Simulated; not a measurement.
# VSi₂P₄ monolayer from above and from the side

VSi₂P₄ monolayer; a = 3.391 Å in the plane. This is the relaxed structure, by PBEsol with D3(BJ) dispersion.

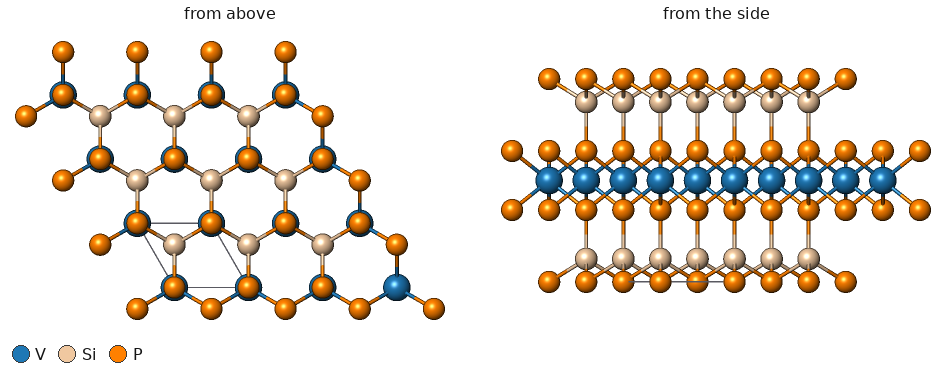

From bottom to top the planes hold P, Si, P, V, P, Si, P, and the layer measures 9.28 Å from the lowest to the highest nuclei. Each V has six P neighbours, 2.38 Å away, at the corners of a trigonal prism. Each Si has four P neighbours, 2.22–2.24 Å away. Seen from above, the lower neighbours of V hide right under the upper ones, as in any trigonal prism that stands upright.

The run (cell relaxation, PBEsol-D3(BJ), spin-polarised, VSi2P4, 7 atoms, k-mesh 12×12×1, cutoff 420 eV) took 1.8 min on 4 threads of Arm Neoverse V2, shared host.
